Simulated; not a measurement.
# CoSi6Ni2: one candidate of a structure search

Aim: relax a trial structure of CoSi6Ni2 and see where it ends.

Computed with an electronic-structure code (DFT PBE, scalar-relativistic, plane waves, PAW, unless a step's input says otherwise).

1 further run of the same task is left out (it didn't finish).

**1. The structure to begin with**

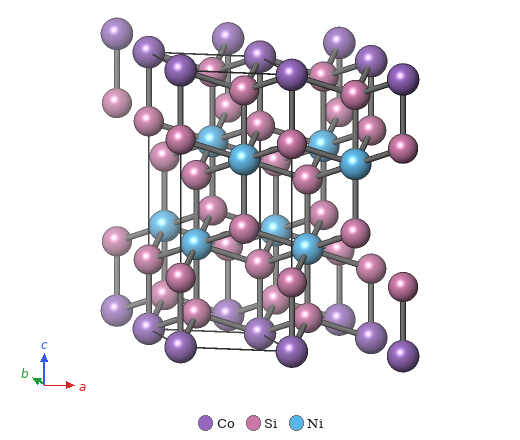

The starting structure, seen slightly off an axis (cobalt purple, silicon pink, nickel blue). 2×2×1 cells are drawn. Atoms on the faces are drawn again on the opposite ones.

Structure file:

```
Co Si Ni
1.0
     3.85717    0.00000    0.00000
    -1.92859    3.34041    0.00000
     0.00000    0.00000    9.44811
Co Si Ni
1 6 2
Direct
  0.00000 0.00000 0.00000
  0.33333 0.66667 0.58333
  0.66667 0.33333 0.91667
  0.00000 0.00000 0.25000
  0.33333 0.66667 0.08333
  0.66667 0.33333 0.41667
  0.00000 0.00000 0.75000
  0.33333 0.66667 0.33333
  0.66667 0.33333 0.66667
```

The start is an ordering of an alloy on its end members' structure types: elements ordered on the sites of the Si2Ni type, Co/Ni on Ni (P-3m1, No. 164).

**2. The guess as it stands, on a coarse mesh**

File input.yaml:

```yaml
crystal:
  lattice:
    - [3.85717438, 0.0, 0.0]
    - [-1.92858719, 3.340411, 0.0]
    - [0.0, 0.0, 9.44810908]
  atoms:
    - { symbol: Co, position: [0.0, 0.0, 0.0], spin: 3.0 }
    - { symbol: Si, position: [0.33333333, 0.66666667, 0.58333333] }
    - { symbol: Si, position: [0.66666667, 0.33333333, 0.91666667] }
    - { symbol: Si, position: [0.0, 0.0, 0.25] }
    - { symbol: Si, position: [0.33333333, 0.66666667, 0.08333333] }
    - { symbol: Si, position: [0.66666667, 0.33333333, 0.41666667] }
    - { symbol: Si, position: [0.0, 0.0, 0.75] }
    - { symbol: Ni, position: [0.33333333, 0.66666667, 0.33333333], spin: 2.0 }
    - { symbol: Ni, position: [0.66666667, 0.33333333, 0.66666667], spin: 2.0 }
basis:
  ecutwfc: 420
kpoints:
  mp_grid: { grid: [6, 6, 2] }
hamiltonian:
  xc: pbe
scf:
  occupations: { method: gaussian, width: 0.1 }
  lower_state_search: "off"
output:
  forces: true
  stress: true
  eigenvalues: true
  populations: true
magnetization:
  spin_polarized: true
```

On the command line:

```bash
$ dft run input.yaml --threads 1 --pin off --max-ram 2560MiB --backend cpu --events-out ev --progress --plain --runs-dir out
```

The program printed, cut to the lines that bear on the results:

```text
[...]
SCF converged after 17 iterations
Magnetization: -0.0000 μB (38.5000 up, 38.5000 down)
Absolute magnetization: 0.0000 μB (∫|ρ↑−ρ↓|, with the PAW one-centre terms)
Spin contamination: 0.0000 ħ² per cell (⟨S²⟩ above its minimum at these occupations)
[...]
Free energy (F): -20624.167324 eV
[...]
E sigma→0 (E₀):  -20624.164655 eV
Entropy (-TS):   -0.005337 eV (-0.593 meV/atom)
Fermi energy:    12.427260 eV
[...]
--- Forces (eV/Å), atoms counted from 1 ---
  atom   1  Co    -0.00000000     0.00000000     0.00000000
  atom   2  Si     0.00000000     0.00000000     0.01948819
  atom   3  Si     0.00000000     0.00000000     0.47104613
  atom   4  Si     0.00000000     0.00000000    -0.69958903
  atom   5  Si     0.00000000    -0.00000000    -0.47104613
  atom   6  Si    -0.00000000    -0.00000000    -0.01948819
  atom   7  Si    -0.00000000    -0.00000000     0.69958903
  atom   8  Ni    -0.00000000    -0.00000000     0.37799430
[...]
--- Stress (GPa, compression-positive) ---
       -5.248625       0.000000       0.000000
        0.000000      -5.248625       0.000000
        0.000000       0.000000      -3.916251
  P = ⅓ Tr σ = -4.8045 GPa (-48.045 kbar)
--- Band table (eV; the first three rows and the last of 28) ---
[...]
--- Löwdin populations: 9 sites ---
  site symbol       q [e]    m [muB]
     0     Co     16.6707     0.0000
     1     Si      4.0838    -0.0000
     2     Si      4.0159    -0.0000
     3     Si      4.0527    -0.0000
     4     Si      4.0159    -0.0000
     5     Si      4.0838    -0.0000
     6     Si      4.0527    -0.0000
     7     Ni     17.4818    -0.0000
     8     Ni     17.4818    -0.0000
  spilling = 0.013776 (of n_electrons = 77.000000)
```

Wall time 29 s (1 thread of Intel Xeon at 2.70GHz, shared host); peak memory 0.51 GiB.

By site:

```
atom  Löwdin electrons
 Co1             16.67
 Si2              4.08
 Si3              4.02
 Si4              4.05
 Si5              4.02
 Si6              4.08
 Si7              4.05
 Ni8             17.48
 Ni9             17.48
```

The Löwdin counts miss 1.06 of the 77 electrons, which the atomic orbitals do not span, so they are no charges.

From the probe: pressure -4.8 GPa, largest force 0.70 eV/Å, gap on this mesh none (metal). A guess like this is first relaxed loosely on the coarse mesh.

**3. A loose first relaxation**

Changes to input.yaml since step 2:

```diff
@@ -31 +31,6 @@
   spin_polarized: true
+relax:
+  adjacent_minimum: "off"
+  f_tol: 0.04
+  max_steps: 70
+  cell: { stress_tol: 0.4 }
```

On the command line:

```bash
$ dft run input.yaml --threads 1 --pin off --max-ram 2560MiB --backend cpu --events-out ev --progress --plain --runs-dir out
```

The program printed:

```text
Warning: RAYON_NUM_THREADS=1 ignored (pool sized by the plan → 1); use --threads N
Engine: dft, x86_64-unknown-linux-gnu
Pseudopotentials: kind: paw
Pseudopotential: Co, paw, valence charge 17, recommended cutoff 420 eV (normal), Co.paw
Pseudopotential: Si, paw, valence charge 4, recommended cutoff 420 eV (normal), Si.paw
Pseudopotential: Ni, paw, valence charge 18, recommended cutoff 420 eV (normal), Ni.paw
Functional definition: PBE
  parameter kappa = 0.804
  parameter beta = 0.06672455060314922
  exchange = pbe_x(kappa = kappa, mu = beta*pi^2/3)
  correlation = pbe_c(beta = beta)
Crystal: 9 atoms, lattice volume = 121.735 Å³
Basis set: ecut = 420 eV, 2431 PW (Γ), exchange–correlation on 54×54×128 points (8 copies of the dense FFT grid, shifted against one another)
Bands: 51, of which v1, the nominal top of the filled ones, is band 39 counted from 1 (38 counted from 0)
Symmetry: 12 space group operations
Space group: P-3m1 (ITA 164), of the structure as read, at distance tolerance 5.0e-5 Å
Magnetic group: BNS 164.85 (UNI 1315), of the structure as read, at distance tolerance 5.0e-5 Å
k-points: 14 of 72
Non-local potential: Co, projectors of the file, l = 0: 3, l = 1: 2, l = 2: 3, l = 3: 1
Non-local potential: Si, projectors of the file, l = 0: 2, l = 1: 2, l = 2: 2
Non-local potential: Ni, projectors of the file, l = 0: 3, l = 1: 2, l = 2: 3, l = 3: 1
PAW form: soft (Blöchl's): semilocal exchange-correlation on the pseudo side does not see the compensation charge
PAW one-centre angular grid: Co, 590 points (default); XC on 64 Gauss nodes
PAW one-centre angular grid: Si, 110 points (default); XC on 64 Gauss nodes
PAW one-centre angular grid: Ni, 590 points (default); XC on 64 Gauss nodes
Initial density: superposition of atomic densities (chi_scale 0.1, normalization cell)
Starting moments: Σ|m| = 7 μB on 3 of 9 sites
Initial wavefunctions: pseudopotential atomic-orbital guess
Functional: x = pbe(κ = 0.804, μ = 0.2195149727645171), c = pbe(β = 0.06672455060314922)
SCF iter   1: F=—  HF=-20624.312482 eV  |F-HF|=—  |Δ(HF+E_count)|=         —  Δρ=1.84e-1 (↑8.72e-2 ↓1.84e-1)  dr2=1.88e1  dr2_m=1.97e1  M=0.657 μB ∫|m|=1.994 μB  β_m=0.30  ethr=3.10e-3  ⟨swp⟩=8.9  Hψ=6187  notcnv=0
preconditioner: auto → Kerker (q_TF=auto, 2.528 Å⁻¹)  [metal: Δε(μ)=0.089 eV  Ē_g=8.540 eV  σ=0.100 eV  W_gap=0.46  n_scr=36 (ndim 8)  ℏωp=24.5 eV  f_vac=0.000  D(μ)=1.56/eV (n_scr^D=4)]
spin=Collinear: Kerker preconditioning applied to the charge; magnetization (m = ρ↑ − ρ↓) channel mixes plain (no charge-response kernel on spin).
SCF iter   2: F=—  HF=-20622.834749 eV  |F-HF|=—  |Δ(HF+E_count)|=    1.48e0  Δρ=1.50e-1 (↑1.50e-1 ↓9.88e-2)  dr2=4.75e0  dr2_m=1.61e1  M=0.865 μB ∫|m|=2.780 μB  β_m=0.30  ethr=3.10e-3  ⟨swp⟩=3.0  Hψ=3021  notcnv=0  defer=152
Mixer restart at iter 2: flushing history
spin-set hold released at iteration 2 (the charge has settled, or the pull on large starting moments outlasts its swing): the magnetisation degrees of freedom join the quasi-Newton model from the next iteration; the mixer history was flushed
SCF iter   3: F=—  HF=-20623.450328 eV  |F-HF|=—  |Δ(HF+E_count)|=   6.16e-1  Δρ=1.21e-1 (↑8.54e-2 ↓1.21e-1)  dr2=6.51e0  dr2_m=1.12e1  M=0.564 μB ∫|m|=1.988 μB  β_m=0.62  ethr=3.10e-3  ⟨swp⟩=2.2  Hψ=2858  notcnv=0  defer=159
SCF iter   4: F=—  HF=-20625.436769 eV  |F-HF|=—  |Δ(HF+E_count)|=    1.99e0  Δρ=1.13e-1 (↑1.13e-1 ↓7.83e-2)  dr2=2.80e1  dr2_m=2.38e0  M=0.674 μB ∫|m|=1.582 μB  β_m=0.66  ethr=3.10e-3  ⟨swp⟩=3.2  Hψ=2999  notcnv=0  defer=143
SCF iter   5: F=—  HF=-20626.775952 eV  |F-HF|=—  |Δ(HF+E_count)|=    1.34e0  Δρ=9.24e-2 (↑9.24e-2 ↓9.18e-2)  dr2=3.13e1  dr2_m=3.59e-2  M=-0.008 μB ∫|m|=0.210 μB  β_m=0.42  ethr=3.10e-3  ⟨swp⟩=3.5  Hψ=3093  notcnv=0  defer=148
SCF iter   6: F=—  HF=-20624.170487 eV  |F-HF|=—  |Δ(HF+E_count)|=    2.61e0  Δρ=1.17e-2 (↑8.01e-3 ↓1.17e-2)  dr2=4.60e-1  dr2_m=3.01e-2  M=-0.017 μB ∫|m|=0.205 μB  β_m=0.67  ethr=3.10e-3  ⟨swp⟩=2.7  Hψ=2872  notcnv=0  defer=182
SCF iter   7: F=—  HF=-20624.175885 eV  |F-HF|=—  |Δ(HF+E_count)|=   5.40e-3  Δρ=9.58e-3 (↑5.56e-3 ↓9.58e-3)  dr2=2.92e-1  dr2_m=8.52e-3  M=-0.007 μB ∫|m|=0.101 μB  β_m=0.67  ethr=5.97e-4  ⟨swp⟩=2.1  Hψ=1657  notcnv=0  defer=164
SCF iter   8: F=—  HF=-20624.167105 eV  |F-HF|=—  |Δ(HF+E_count)|=   8.78e-3  Δρ=3.54e-3 (↑3.54e-3 ↓1.66e-3)  dr2=2.58e-2  dr2_m=1.36e-3  M=0.003 μB ∫|m|=0.039 μB  β_m=0.83  ethr=3.80e-4  ⟨swp⟩=2.0  Hψ=1613  notcnv=0  defer=164
SCF iter   9: F=—  HF=-20624.167877 eV  |F-HF|=—  |Δ(HF+E_count)|=   7.71e-4  Δρ=2.04e-3 (↑2.04e-3 ↓1.08e-3)  dr2=7.12e-3  dr2_m=3.37e-4  M=-0.002 μB ∫|m|=0.015 μB  β_m=0.88  ethr=3.35e-5  ⟨swp⟩=1.7  Hψ=1699  notcnv=0  defer=154
SCF iter  10: F=—  HF=-20624.167490 eV  |F-HF|=—  |Δ(HF+E_count)|=   3.87e-4  Δρ=8.72e-4 (↑8.72e-4 ↓7.11e-4)  dr2=2.26e-3  dr2_m=1.24e-5  M=-0.000 μB ∫|m|=0.003 μB  β_m=0.94  ethr=9.25e-6  ⟨swp⟩=1.1  Hψ=1317  notcnv=0  defer=154
SCF iter  11: F=—  HF=-20624.167320 eV  |F-HF|=—  |Δ(HF+E_count)|=   1.70e-4  Δρ=9.89e-5 (↑9.67e-5 ↓9.89e-5)  dr2=5.30e-5  dr2_m=5.14e-7  M=0.000 μB ∫|m|=0.001 μB  β_m=0.95  ethr=2.94e-6  ⟨swp⟩=1.9  Hψ=1445  notcnv=0  defer=154
SCF iter  12: F=—  HF=-20624.167323 eV  |F-HF|=—  |Δ(HF+E_count)|=   3.45e-6  Δρ=3.38e-5 (↑1.57e-5 ↓3.38e-5)  dr2=1.77e-6  dr2_m=3.99e-7  M=-0.000 μB ∫|m|=0.001 μB  β_m=0.97  ethr=6.88e-8  ⟨swp⟩=2.3  Hψ=2012  notcnv=0  defer=154
SCF iter  13: F=—  HF=-20624.167324 eV  |F-HF|=—  |Δ(HF+E_count)|=   2.98e-7  Δρ=1.07e-5 (↑5.26e-6 ↓1.07e-5)  dr2=4.01e-7  dr2_m=2.47e-8  M=-0.000 μB ∫|m|=0.000 μB  β_m=0.99  ethr=2.30e-9  ⟨swp⟩=2.1  Hψ=1942  notcnv=0  defer=154
SCF iter  14: F=—  HF=-20624.167324 eV  |F-HF|=—  |Δ(HF+E_count)|=   1.88e-7  Δρ=2.34e-5 (↑2.34e-5 ↓2.15e-5)  dr2=2.38e-6  dr2_m=1.12e-9  M=-0.000 μB ∫|m|=0.000 μB  β_m=0.95  ethr=1.30e-10  ⟨swp⟩=11.9  Hψ=6973  notcnv=0  recentre
SCF iter  15: F=—  HF=-20624.167324 eV  |F-HF|=—  |Δ(HF+E_count)|=   8.78e-8  Δρ=1.19e-5 (↑1.18e-5 ↓1.19e-5)  dr2=4.95e-7  dr2_m=5.92e-9  M=-0.000 μB ∫|m|=0.000 μB  β_m=0.71  ethr=5.21e-10  ⟨swp⟩=2.1  Hψ=1981  notcnv=0
iter 16 did not close the SCF: its close was put off for a magnetic moment that had not settled (scf_convergence_deferred on its scf_iter line)
SCF iter  16: F=-20624.167324 eV  HF=-20624.167324 eV  |F-HF|=2.89e-8  |Δ(HF+E_count)|=   2.58e-8  Δρ=3.24e-6 (↑2.86e-6 ↓3.24e-6)  dr2=3.82e-8  dr2_m=8.78e-11  M=-0.000 μB ∫|m|=0.000 μB  β_m=0.86  ethr=1.30e-10  ⟨swp⟩=3.3  Hψ=4953  notcnv=0
SCF iter  17: F=-20624.167324 eV  HF=-20624.167324 eV  |F-HF|=6.15e-10  |Δ(HF+E_count)|=  1.09e-11  Δρ=3.37e-7 (↑2.89e-7 ↓3.37e-7)  dr2=1.31e-9  dr2_m=2.39e-11  M=0.000 μB ∫|m|=0.000 μB  ethr=4.97e-11  ⟨swp⟩=2.0  Hψ=3887  notcnv=0
WARN: the starting moments were not kept: the SCF closed with an absolute magnetisation of 5.5e-6 μB, where they sum to 7 μB in size (3 sites). That is at most 0.1 of that sum. Measured as dr2_m measures the in/out step, that magnetisation stands 2.2e-11 eV from none, at or under the dr2_threshold of 1.0e-7 eV: it is no larger than a step whose dr2_m would equal this threshold. The system may hold no moment; this SCF shows only that its start led to no more than that. To try another start: raise the starting moments (crystal.atoms[].spin, magnetization.per_species, magnetization.initial_magnetization, or on a non-collinear deck that types none of these the spinor_matrix: blocks that start its atoms; where the total moment is fixed, keep their sum and leave initial_magnetization as it is; typed ones take the place of any that the run laid by itself, positive ones on a crystal's lanthanoids without a Hubbard term where scf.initial_density.shell_occupations: [] is typed) or, if the notice of its spin-set hold's release reads "site moments contracting" or "site moments show no strong build", lengthen the hold (scf.mixing.spin_hold: { on: { confirm: 4 } }). Each may lead to a state that holds a moment. A second SCF, from the converged charge density, with the starting moments and any scf.initial_density.shell_occupations laid on it anew, would have followed, and was not run: the deck does not ask for one (magnetization.retry_lost_moments is false, the default). To let it run, set magnetization.retry_lost_moments: true and run the deck again, where that key's refused combinations let it; where memory then withholds it, that run's warning says so.
SCF 1 converged in 17 iterations: F = -20624.167324 eV  dr2 = 1.31e-9
relax step   1: F+E_penalty+E_count = -20624.16732358 eV  Δ(F+E_penalty+E_count) = +0.000e0 eV  max|allowed force component| = 6.996e-1 eV/Å  Δτ_max = 0.0000 Å  P = -4.804 GPa  Ω = 121.735 Å³  (17 SCF iters, dr2 threshold 1.00e-7 eV, accepted)
[... 19 lines left out ...]
relax step   2: F+E_penalty+E_count = -20624.27451551 eV  Δ(F+E_penalty+E_count) = -1.072e-1 eV  max|allowed force component| = 2.883e-1 eV/Å  Δτ_max = 0.0417 Å  P = -2.221 GPa  Ω = 119.452 Å³  energy of the carried Pulay correction = +7.181e-4 eV  (9 SCF iters, dr2 threshold 9.00e-7 eV, accepted)
[... 15 lines left out ...]
relax step   3: F+E_penalty+E_count = -20624.29864639 eV  Δ(F+E_penalty+E_count) = -2.413e-2 eV  max|allowed force component| = 7.007e-2 eV/Å  Δτ_max = 0.0256 Å  P = +0.241 GPa  Ω = 117.530 Å³  energy of the carried Pulay correction = +1.334e-3 eV  (9 SCF iters, dr2 threshold 9.00e-7 eV, accepted)
[... 15 lines left out ...]
relax step   4: F+E_penalty+E_count = -20624.29917389 eV  Δ(F+E_penalty+E_count) = -5.275e-4 eV  max|allowed force component| = 8.178e-3 eV/Å  Δτ_max = 0.0062 Å  P = +0.012 GPa  Ω = 117.688 Å³  energy of the carried Pulay correction = +1.283e-3 eV  (8 SCF iters, dr2 threshold 4.02e-7 eV, accepted)
[... 14 lines left out ...]
relax step   5: F+E_penalty+E_count = -20624.29801474 eV  Δ(F+E_penalty+E_count) = +1.159e-3 eV  max|allowed force component| = 8.264e-3 eV/Å  Δτ_max = 0.0000 Å  P = +0.004 GPa  Ω = 117.688 Å³  stress off target by 2.95e-2 GPa  SCF on the basis re-selected at this cell (its energy is not comparable with the rows above)  (7 SCF iters)
basis re-selected at this cell: Δ(F+E_penalty+E_count) = +1.159e-3 eV, ΔP = -0.009 GPa vs the last step (what re-selecting the basis moved, of the pressure what is left beyond the Pulay correction that the steps carried, after the strain that the cell walked since its last selection, with what the two solves' SCF thresholds leave and, on support functions, any second-order correction that the steps lacked; it is no measure of the basis error at this ecutwfc). This SCF's stress stands 2.95e-2 GPa from its target on what of the cell is left free (relax.cell.stress_tol is 4.00e-1 GPa) and its largest allowed force component is 8.26e-3 eV/Å (relax.f_tol is 4.00e-2 eV/Å): within both
SCF converged after 7 iterations
Magnetization: -0.0000 μB (38.5000 up, 38.5000 down)
Absolute magnetization: 0.0000 μB (∫|ρ↑−ρ↓|, with the PAW one-centre terms)
Spin contamination: 0.0000 ħ² per cell (⟨S²⟩ above its minimum at these occupations)
Per-site moments (μB) at R_I (Å): [(-6.306298599362491e-8, 0.943331089377778), (2.4718490562543904e-9, 0.9607716209525828), (4.502443499162198e-9, 0.95713221168195), (-7.022679631858415e-10, 0.9433310893777785), (4.5024434865779104e-9, 0.9571322116819497), (2.4718489892333448e-9, 0.9607716209525828), (-7.022681201948206e-10, 0.943331089377778), (8.679369040853717e-9, 0.9607716209525828), (8.679368901598407e-9, 0.9607716209525828)]
Free energy (F): -20624.298015 eV
Harris-Foulkes:  -20624.298015 eV  (|F-HF|=2.01e-9)
Internal energy: -20624.294589 eV  (E = F + TS)
E sigma→0 (E₀):  -20624.296302 eV
Entropy (-TS):   -0.003426 eV (-0.381 meV/atom)
Fermi energy:    13.056114 eV
--- Per-component energies (eV) ---
  E_band       = -978.154129
  E_kinetic    = 1287.718366
  E_local      = -13912.730253  (includes V_loc(G=0)·N_el)
  E_nonlocal   = 1856.540430
  E_hartree    = 6026.219887
  E_xc         = -672.589585
  E_vxc        = -722.281526  (∫ρ·V_xc dr)
  E_paw        = -7842.362115  (= ΣΔE_a)
  E_vpaw       = -1539.844778  (= ΣTr[D̂ρ^β])
  E_aug_tail   = 0.001185  (compensation charges beyond the density's cutoff)
  E_ewald      = -7367.092503
  E_smearing   = -0.003426  (= −TS)
  E_closure    = 0.000000  (closes the sum)
  Σ components = -20624.298015   (vs F -20624.298015, Δ=0.00e0)
--- Forces (eV/Å), atoms counted from 1 ---
  atom   1  Co    -0.00000000     0.00000000     0.00000000
  atom   2  Si     0.00000000     0.00000000    -0.00124507
  atom   3  Si     0.00000000    -0.00000000     0.00784496
  atom   4  Si     0.00000000     0.00000000    -0.00826358
  atom   5  Si    -0.00000000    -0.00000000    -0.00784496
  atom   6  Si    -0.00000000     0.00000000     0.00124507
  atom   7  Si    -0.00000000     0.00000000     0.00826358
  atom   8  Ni     0.00000000    -0.00000000     0.00108225
  atom   9  Ni     0.00000000     0.00000000    -0.00108225
  max |Σ_I F_I| component: 1.85e-17 eV/Å
--- Stress (GPa, compression-positive) ---
        0.020235      -0.000000       0.000000
        0.000000       0.020235      -0.000000
        0.000000      -0.000000      -0.029465
  P = ⅓ Tr σ = 0.0037 GPa (0.037 kbar)
--- Band table (eV; the first three rows and the last of 28) ---
  k-point 0 ↑: bands = ["-91.3932", "-91.3932", "-82.0849", "-51.7939", "-51.7939", "-51.7938", "-51.7938", "-51.7704", "-51.7699", "-45.4482", "-45.3682", "-45.3682", "-0.5021", "1.1043", "1.1065", "5.3125", "5.3566", "8.1728", "8.1728", "8.2123", "8.4638", "8.4638", "8.8856", "8.8856", "9.7603", "9.7603", "9.8055", "9.8055", "10.1322", "10.6378", "10.6520", "10.6520", "12.7032", "12.7032", "12.7976", "12.7976", "13.1123", "14.9327", "14.9838", "15.3018", "15.3018", "15.3604", "15.5405", "15.5405", "15.6289", "15.8152", "15.8152", "16.0704", "16.0704", "16.4634", "16.8288"]
[... 3 lines left out ...]
--- Relaxed structure (4 steps of the walk, 4 accepted, 1 SCFs on fresh bases) ---
  F+E_penalty+E_count = -20624.29801474 eV   max|allowed force component| = 8.264e-3 eV/Å   (the final SCF, on the basis selected at the relaxed cell)
  cell:  # Å, volume = 117.6878 Å³
    - [3.804132375285721, 4.8071356378135236e-33, 5.66615929966902e-18]
    - [-1.9020661876428604, 3.294475276356272, -2.8330796498345023e-18]
    - [1.387919908541444e-17, 2.2763500537679759e-32, 9.390515859127765]
  atoms:
    - { symbol: Co, position: [1.1973681733518817e-33, 3.2671437791179255e-33, 4.080119127632085e-20] }
    - { symbol: Si, position: [0.33333333333333326, 0.6666666666666665, 0.5834318582172685] }
    - { symbol: Si, position: [0.6666666666666666, 0.33333333333333326, 0.9203042032530678] }
    - { symbol: Si, position: [1.173177642412e-18, 9.782212844535435e-33, 0.24352903304599152] }
    - { symbol: Si, position: [0.33333333333333326, 0.6666666666666665, 0.07969579674693218] }
    - { symbol: Si, position: [0.6666666666666666, 0.33333333333333326, 0.41656814178273155] }
    - { symbol: Si, position: [-1.1731776424119973e-18, 7.937237533974723e-33, 0.7564709669540086] }
    - { symbol: Ni, position: [0.33333333333333326, 0.6666666666666665, 0.3340053741144043] }
    - { symbol: Ni, position: [0.6666666666666666, 0.33333333333333326, 0.6659946258855958] }
--- Löwdin populations: 9 sites ---
  site symbol       q [e]    m [muB]
     0     Co     16.6913    -0.0000
     1     Si      4.0840     0.0000
     2     Si      3.9910     0.0000
     3     Si      4.0461    -0.0000
     4     Si      3.9910     0.0000
     5     Si      4.0840     0.0000
     6     Si      4.0461    -0.0000
     7     Ni     17.4884     0.0000
     8     Ni     17.4884     0.0000
  spilling = 0.014150 (of n_electrons = 77.000000)
```

It took 88 s on 1 thread of Intel Xeon at 2.70GHz, shared host; peak memory 0.55 GiB.

Step by step:

| step | E - E(step 1) (eV/cell) | largest force component (eV/Å) | pressure (GPa) | volume (Å³) |
| --- | --- | --- | --- | --- |
| 1 | 0.0000 | 0.6996 | -4.80 | 121.73 |
| 2 | -0.1072 | 0.2883 | -2.22 | 119.45 |
| 3 | -0.1313 | 0.0701 | 0.24 | 117.53 |
| 4 | -0.1319 | 0.0082 | 0.01 | 117.69 |
| 5 | -0.1307 | 0.0083 | 0.00 | 117.69 |

Step 1 is the start. Step 5 repeats the geometry before it on a plane-wave basis chosen anew for that cell, so its energy need not be comparable with the rows above.

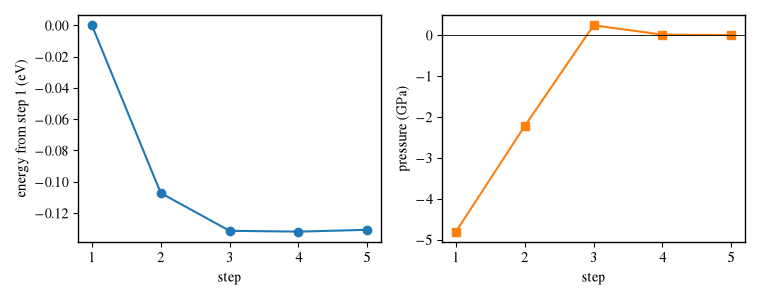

Energy and pressure along the relaxation.

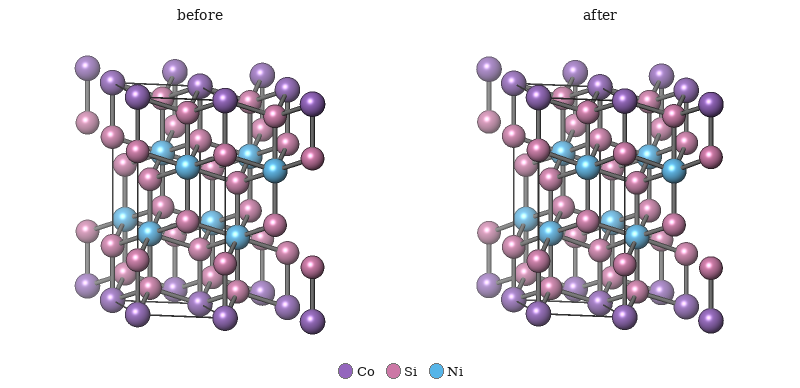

The structure before (left) and after (right) the relaxation, drawn at the same scale. The change is too small to see at this scale.

|  | before | after | change |
| --- | --- | --- | --- |
| a (Å) | 3.857 | 3.804 | -1.4 % |
| b (Å) | 3.857 | 3.804 | -1.4 % |
| c (Å) | 9.448 | 9.391 | -0.6 % |
| volume (Å³/atom) | 13.53 | 13.08 | -3.3 % |
| shortest distance (Å) | 2.362 | 2.287 | -3.2 % |
| space group (0.01 Å) | P-3m1 | P-3m1 | same |

The run keeps the 12 symmetry operations of the start, so it could not have lowered the symmetry.

By site:

```
atom  Löwdin electrons
 Co1             16.69
 Si2              4.08
 Si3              3.99
 Si4              4.05
 Si5              3.99
 Si6              4.08
 Si7              4.05
 Ni8             17.49
 Ni9             17.49
```

The Löwdin counts miss 1.09 of the 77 electrons, which the atomic orbitals do not span, so they are no charges.

[end of part 1 of 2]
